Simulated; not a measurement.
## Geometry relaxation, with input and output: CH₇BSi

System: CH₇BSi.
Method: PBE0/def2-SVP, RKS.

The geometry comes from this level: PBE0-D4/def2-TZVP. Figures and captions count atoms from 1; the log counts them from 0 in places.

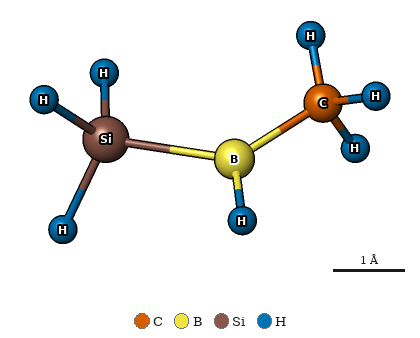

Fig. 1: The structure as given in the input (ball-and-stick view, seen at a tilt).

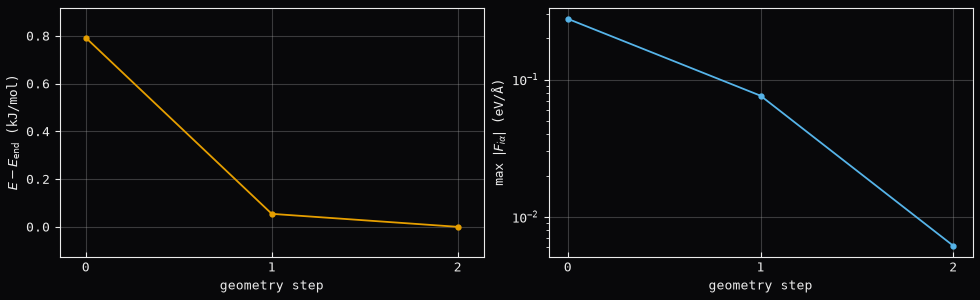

Fig. 2: Progress of the relaxation, step by step (the first geometry is step 0 here and step 1 in the log).

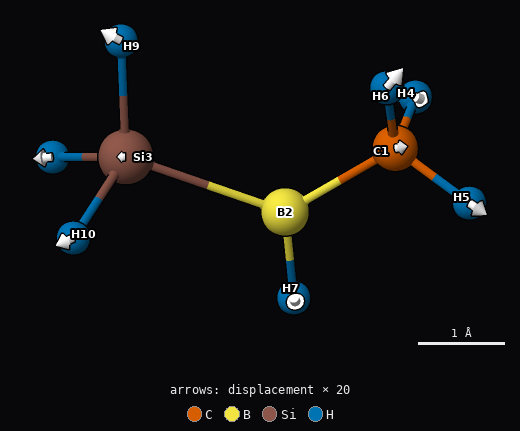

Fig. 3: The starting structure with the displacements as white arrows, magnified 20 times (ball-and-stick view, seen at a tilt). The two geometries are laid on each other by the best rigid fit. The largest move after the best rigid fit is that of H6, 0.017 Å. By element the largest moves are H 0.017 Å, C 0.009 Å, Si 0.006 Å, B 0.003 Å. Among the contacts that change: B2–H7 1.201 → 1.214 Å, C1–H5 1.092 → 1.101 Å, Si3–H10 1.494 → 1.502 Å, C1–H4 1.106 → 1.113 Å. After 2 geometry steps the energy has fallen by 0.79 kJ/mol. The largest force component goes from 0.28 to 0.0062 eV/Å. (Atoms are counted from 1 in the order of the input.)

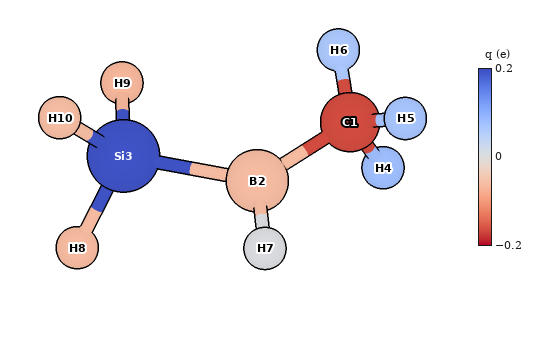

Fig. 4: Mulliken charges, as the colour of each atom (ball-and-stick view, seen at a tilt; atoms are numbered from 1 in the order of the input). By element: C −0.16, B −0.06, Si +0.19 and H −0.07 to +0.08 e.

These pictures come from the run below.

## The input
```yaml
crystal:
  periodic: [false, false, false]
  atoms:
    - {symbol: C, position_ang: [-1.087900, 0.975000, -0.576900]}
    - {symbol: B, position_ang: [0.112000, 0.000300, -0.689900]}
    - {symbol: Si, position_ang: [1.014100, -0.883100, 0.884800]}
    - {symbol: H, position_ang: [-1.958400, 0.307500, -0.716200]}
    - {symbol: H, position_ang: [-1.157900, 1.712200, -1.380000]}
    - {symbol: H, position_ang: [-1.228600, 1.454100, 0.393400]}
    - {symbol: H, position_ang: [0.516800, -0.288200, -1.783700]}
    - {symbol: H, position_ang: [1.154200, -2.354100, 0.685500]}
    - {symbol: H, position_ang: [0.324900, -0.654200, 2.186700]}
    - {symbol: H, position_ang: [2.393700, -0.320800, 0.999300]}
basis:
  gaussian: {orbitals: def2-SVP}
magnetization: {spin_polarized: false, initial_magnetization: 0}
hamiltonian: {xc: {name: PBE0}}
relax: {}
```

Run as:
```bash
dft run in.yaml --threads 1 --pin off --max-ram 3480MiB --events-out events.jsonl --progress --plain --runs-dir runs
```

## Output
```
The last accepted step is kept in runs//last_step.txt (removed where the run ends without a failure and the disk answers)
Functional definition: PBE0
  name "PBE0"
  parameter a = 0.25
  parameter kappa = 0.804
  parameter beta = 0.06672455060314922
  exchange = (1 - a)*pbe_x(kappa = kappa, mu = beta*pi^2/3) + a*exact_x
  correlation = pbe_c(beta = beta)
889 factors; integrals over basis functions are off by at most 3.6e-4 eV
mean field evaluation 1: about -9690.7976 eV, gradient 3.9e1 eV
mean field evaluation 2: about -9690.2330 eV, gradient 4.0e1 eV
mean field evaluation 4: about -9694.5904 eV, gradient 4.8e-1 eV
mean field evaluation 8: about -9694.5892 eV, gradient 7.4e-3 eV
mean field -9694.58924895 eV, -356.2695836703 hartree, gradient 4.6e-5 eV, S^2 0.000000; 0 other end points of the search recorded, 0 dependent functions left out
the calculation of the forces begins
reference -9694.58927617 eV, -356.2695846705 hartree; 16, 16 occupied and 65, 65 virtual orbitals, 889 factors
relax step   1: F+E_penalty+E_count = -9694.58924895 eV  Δ(F+E_penalty+E_count) = +0.000e0 eV  max|allowed force component| = 2.767e-1 eV/Å  Δτ_max = 0.0000 Å  (22 SCF iters, accepted)
these checks for a lower state are left out or cut short: starts, cluster_reference, orbital_swaps, neighbouring_geometries, increment
889 factors; integrals over basis functions are off by at most 3.6e-4 eV
mean field evaluation 16: about -9694.5969 eV, gradient 1.9e-2 eV
mean field -9694.59689460 eV, -356.2698646429 hartree, gradient 2.0e-5 eV, S^2 0.000000; 0 other end points of the search recorded, 0 dependent functions left out
the calculation of the forces begins
reference -9694.59692189 eV, -356.2698656456 hartree; 16, 16 occupied and 65, 65 virtual orbitals, 889 factors
relax step   2: F+E_penalty+E_count = -9694.59689460 eV  Δ(F+E_penalty+E_count) = -7.646e-3 eV  max|allowed force component| = 7.629e-2 eV/Å  Δτ_max = 0.0131 Å  (24 SCF iters, accepted)
these checks for a lower state are left out or cut short: starts, cluster_reference, orbital_swaps, neighbouring_geometries, increment
889 factors; integrals over basis functions are off by at most 3.7e-4 eV
mean field -9694.59745934 eV, -356.2698853965 hartree, gradient 1.8e-5 eV, S^2 0.000000; 0 other end points of the search recorded, 0 dependent functions left out
the calculation of the forces begins
reference -9694.59748664 eV, -356.2698863997 hartree; 16, 16 occupied and 65, 65 virtual orbitals, 889 factors
relax step   3: F+E_penalty+E_count = -9694.59745934 eV  Δ(F+E_penalty+E_count) = -5.647e-4 eV  max|allowed force component| = 6.169e-3 eV/Å  Δτ_max = 0.0053 Å  (20 SCF iters, accepted)
889 factors; integrals over basis functions are off by at most 3.7e-4 eV
mean field evaluation 32: about -9694.5974 eV, gradient 8.1e-2 eV
mean field -9694.59745934 eV, -356.2698853965 hartree, gradient 1.8e-5 eV, S^2 0.000000; 1 other end points of the search recorded, 0 dependent functions left out
the calculation of the forces begins
reference -9694.59748664 eV, -356.2698863997 hartree; 16, 16 occupied and 65, 65 virtual orbitals, 889 factors
Total energy: -9694.59748664 eV, -356.2698863997 hartree
Atom 0 at    -1.092763     0.982427    -0.577964 Å, force     0.001470     0.004178     0.004787 eV/Å
Atom 1 at     0.109444     0.002050    -0.689730 Å, force    -0.006169    -0.002298     0.005693 eV/Å
Atom 2 at     1.018172    -0.885799     0.888186 Å, force     0.002584    -0.000077    -0.004429 eV/Å
Atom 3 at    -1.964358     0.306155    -0.726987 Å, force     0.002060    -0.001070    -0.004477 eV/Å
Atom 4 at    -1.158069     1.724252    -1.388477 Å, force    -0.001512    -0.000163    -0.000275 eV/Å
Atom 5 at    -1.242457     1.462348     0.399914 Å, force     0.000034     0.000612    -0.003669 eV/Å
Atom 6 at     0.514753    -0.295925    -1.795115 Å, force    -0.000438     0.000104     0.001733 eV/Å
Atom 7 at     1.161566    -2.364853     0.688451 Å, force     0.001650     0.001319     0.001798 eV/Å
Atom 8 at     0.330321    -0.659130     2.200836 Å, force     0.001463    -0.000432    -0.002686 eV/Å
Atom 9 at     2.406290    -0.322825     1.003886 Å, force    -0.001142    -0.002173     0.001524 eV/Å
Dipole moment:    -0.213990     0.133886    -0.111391 e Å
```

## Trajectory as extended XYZ (Å, eV, eV/Å), 3 frames, from step=1 to step=3
```
10
Properties=species:S:1:pos:R:3:forces:R:3 step=1 energy=-9694.58925
C    -1.0879    0.9750   -0.5769    0.1031  -0.0393   0.0142
B     0.1120    0.0003   -0.6899   -0.0448   0.0218   0.1795
Si    1.0141   -0.8831    0.8848   -0.0411   0.0300  -0.0660
H    -1.9584    0.3075   -0.7162   -0.1700  -0.1558  -0.0355
H    -1.1579    1.7122   -1.3800   -0.0099   0.1851  -0.2236
H    -1.2286    1.4541    0.3934   -0.0426   0.1243   0.2632
H     0.5168   -0.2882   -1.7837    0.1069  -0.0821  -0.2767
H     1.1542   -2.3541    0.6855    0.0235  -0.1492  -0.0108
H     0.3249   -0.6542    2.1867   -0.0630   0.0189   0.1359
H     2.3937   -0.3208    0.9993    0.1380   0.0464   0.0200
10
Properties=species:S:1:pos:R:3:forces:R:3 step=2 energy=-9694.59690
C    -1.0924    0.9809   -0.5783    0.0342  -0.0014   0.0140
B     0.1094    0.0021   -0.6901   -0.0074   0.0031   0.0490
Si    1.0172   -0.8857    0.8861   -0.0062   0.0060  -0.0038
H    -1.9639    0.3071   -0.7223   -0.0481  -0.0471  -0.0147
H    -1.1599    1.7207   -1.3877   -0.0021   0.0449  -0.0544
H    -1.2385    1.4616    0.3975   -0.0105   0.0312   0.0602
H     0.5167   -0.2923   -1.7917    0.0240  -0.0216  -0.0763
H     1.1618   -2.3631    0.6896    0.0011  -0.0342  -0.0083
H     0.3289   -0.6580    2.1958   -0.0162   0.0038   0.0336
H     2.4037   -0.3246    1.0042    0.0310   0.0151   0.0005
10
Properties=species:S:1:pos:R:3:forces:R:3 step=3 energy=-9694.59746
C    -1.0928    0.9824   -0.5780    0.0015   0.0042   0.0048
B     0.1094    0.0021   -0.6897   -0.0062  -0.0023   0.0057
Si    1.0182   -0.8858    0.8882    0.0026  -0.0001  -0.0044
H    -1.9644    0.3062   -0.7270    0.0021  -0.0011  -0.0045
H    -1.1581    1.7243   -1.3885   -0.0015  -0.0002  -0.0003
H    -1.2425    1.4623    0.3999    0.0000   0.0006  -0.0037
H     0.5148   -0.2959   -1.7951   -0.0004   0.0001   0.0017
H     1.1616   -2.3649    0.6885    0.0016   0.0013   0.0018
H     0.3303   -0.6591    2.2008    0.0015  -0.0004  -0.0027
H     2.4063   -0.3228    1.0039   -0.0011  -0.0022   0.0015
```

## Results in brief

- outcome: converged
- total energy: −356.269886 hartree
- basis functions: 81
- largest force: 0.009 eV/Å
- SCF solution under orbital rotations: stable
- dipole moment: 1.33 D
- hardware: 1 thread of Arm Neoverse V1, 24 GiB of memory available, shared host
- wall time: 11 s
- peak memory: 0.14 GiB
